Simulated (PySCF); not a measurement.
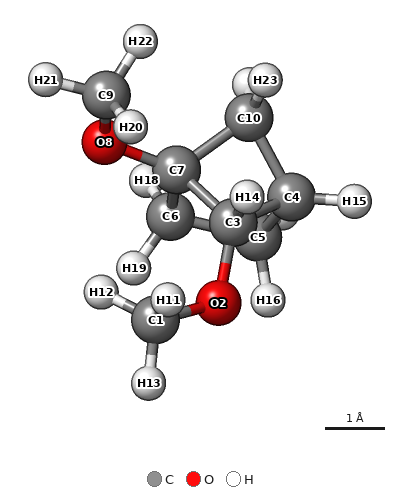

*The structure (ball-and-stick view, seen at a tilt; atoms are numbered from 1 in the order of the input).*

Bond lengths as drawn: C–C 1.53 to 1.56 Å, C–H 1.09 to 1.10 Å and C–O 1.39 to 1.41 Å.

# NMR shielding calculation, with input and output: C₈H₁₄O₂

- system: C₈H₁₄O₂
- method: GIAO CAM-B3LYP/def2-SVP NMR shielding, non-relativistic, gas phase (PySCF 2.14.0)

The geometry comes from this level: GFN2-xTB. Figures and captions count atoms from 1; the log counts them from 0 in places.

### The input
```
{"job": {"xc": "CAM-B3LYP", "basis": "def2-SVP", "scf": {"guess": "huckel"}, "kind": "nmr", "pop": false}, "charge": 0, "multiplicity": 1}
C     -0.120516    -1.357529     2.233293
O     -0.422528    -1.655118     0.891612
C      0.308781    -0.878966    -0.013287
C     -0.112249    -0.956057    -1.490379
C     -1.609574    -0.656307    -1.406590
C     -1.566067     0.544178    -0.439840
C     -0.051102     0.622813    -0.215080
O      0.321448     1.651413     0.648595
C      1.704355     1.828257     0.842862
C      0.490285     0.448091    -1.652959
H      0.933019    -1.571764     2.456947
H     -0.324980    -0.307295     2.466288
H     -0.755544    -1.997313     2.842956
H      1.387344    -1.036879     0.126462
H      0.198788    -1.786574    -2.115584
H     -2.158118    -1.498160    -0.990736
H     -2.026238    -0.398801    -2.379174
H     -1.944935     1.466825    -0.874770
H     -2.091495     0.352207     0.492781
H      2.172478     0.935272     1.270879
H      1.803101     2.654665     1.544485
H      2.211950     2.086362    -0.092287
H      1.575487     0.442737    -1.717546
H      0.064576     1.087704    -2.421370
```

The first line tells a small driver script what to run in PySCF; the rest is the geometry in Å.

Run on 1 CPU thread, shared host.

Launched with:
```bash
OMP_NUM_THREADS=1 python <driver script> task.json out
```

### Output
```
final grid: 187288 points
cycle   1  E = -458.6140296366  dE = -5.589e-01  |g| = 4.687e+00  |ddm| = 1.046e+01
cycle   2  E = -449.9346560283  dE =  8.679e+00  |g| = 6.498e+00  |ddm| = 4.874e+01
cycle   3  E = -462.5167576419  dE = -1.258e+01  |g| = 1.509e+00  |ddm| = 4.854e+01
cycle   4  E = -463.0148910742  dE = -4.981e-01  |g| = 5.921e-01  |ddm| = 2.967e+00
cycle   5  E = -463.0890557080  dE = -7.416e-02  |g| = 7.607e-02  |ddm| = 7.442e-01
cycle   6  E = -463.0902625313  dE = -1.207e-03  |g| = 3.581e-02  |ddm| = 1.513e-01
cycle   7  E = -463.0905718263  dE = -3.093e-04  |g| = 6.787e-03  |ddm| = 5.997e-02
cycle   8  E = -463.0905830875  dE = -1.126e-05  |g| = 1.856e-03  |ddm| = 1.242e-02
cycle   9  E = -463.0905839136  dE = -8.261e-07  |g| = 1.084e-03  |ddm| = 5.246e-03
cycle  10  E = -463.0905841467  dE = -2.331e-07  |g| = 2.503e-04  |ddm| = 1.550e-03
cycle  11  E = -463.0905841598  dE = -1.314e-08  |g| = 7.462e-05  |ddm| = 4.981e-04
cycle  12  E = -463.0905841612  dE = -1.327e-09  |g| = 2.172e-05  |ddm| = 1.308e-04
cycle  13  E = -463.0905841613  dE = -1.291e-10  |g| = 4.423e-06  |ddm| = 4.962e-05
converged SCF energy = -463.0905841613

GIAO shielding tensors (ppm)
atom      isotropic    diamagn.    paramagn.     s11        s22        s33       span
  0 C      141.239     243.330    -102.091    113.605    117.845    192.266     78.661
  1 O      314.356     394.378     -80.021    292.603    297.249    353.216     60.613
  2 C      121.001     255.239    -134.238     89.924     99.536    173.542     83.618
  3 C      161.720     252.018     -90.299    149.188    158.941    177.031     27.843
  4 C      171.650     254.854     -83.205    163.359    171.008    180.582     17.223
  5 C      167.693     253.244     -85.551    154.586    164.434    184.059     29.473
  6 C      108.251     248.752    -140.502     81.342     83.317    160.092     78.750
  7 O      303.590     392.611     -89.022    259.523    312.247    338.999     79.476
  8 C      142.800     242.588     -99.788    117.385    121.075    189.941     72.556
  9 C      165.854     257.798     -91.945    155.463    159.613    182.486     27.023
 10 H       28.584      30.287      -1.703     25.368     25.619     34.765      9.396
 11 H       28.151      32.817      -4.667     23.447     27.556     33.449     10.003
 12 H       28.322      28.848      -0.526     24.096     25.521     35.350     11.255
 13 H       28.625      36.641      -8.017     25.299     29.683     30.893      5.593
 14 H       29.996      32.473      -2.477     25.151     26.684     38.154     13.003
 15 H       29.991      31.666      -1.675     25.465     27.660     36.848     11.383
 16 H       30.531      29.723       0.808     26.221     27.214     38.159     11.937
 17 H       30.449      31.114      -0.665     26.708     27.939     36.699      9.991
 18 H       30.108      33.572      -3.465     26.650     28.236     35.437      8.788
 19 H       28.467      32.559      -4.093     24.198     27.305     33.897      9.699
 20 H       28.272      28.594      -0.323     24.125     25.730     34.960     10.834
 21 H       28.618      30.508      -1.890     24.554     26.614     34.685     10.131
 22 H       30.677      35.083      -4.406     26.733     29.101     36.197      9.464
 23 H       31.205      33.339      -2.134     26.141     28.950     38.524     12.383
```

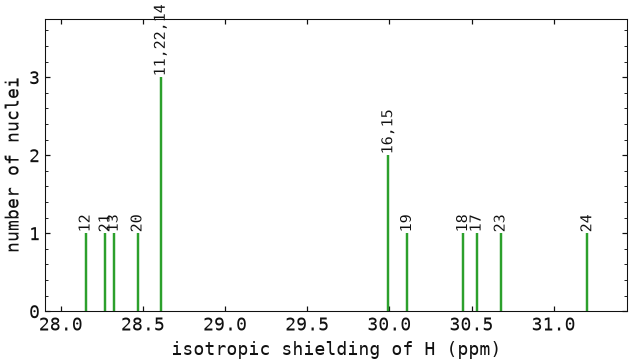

*Isotropic shieldings of the hydrogen nuclei in this fixed geometry, labelled by atom number; shielding grows to the right, so chemical shift grows to the left.*

The least shielded is H12 (28.2 ppm), the most shielded H24 (31.2 ppm).

### Key numbers

| quantity | value |
| --- | --- |
| outcome | converged |
| total energy | −463.090584 hartree |
| HOMO | −8.00 eV |
| LUMO | 2.58 eV |
| dipole moment | 1.64 D |
| isotropic shielding, C | 108.3 to 171.6 ppm |
| isotropic shielding, O | 303.6 to 314.4 ppm |
| isotropic shielding, H | 28.2 to 31.2 ppm |
| wall time | 64 s |
| peak memory | 1.2 GiB |

Hardware: one thread of Arm Neoverse V1. The machine was shared with other jobs.
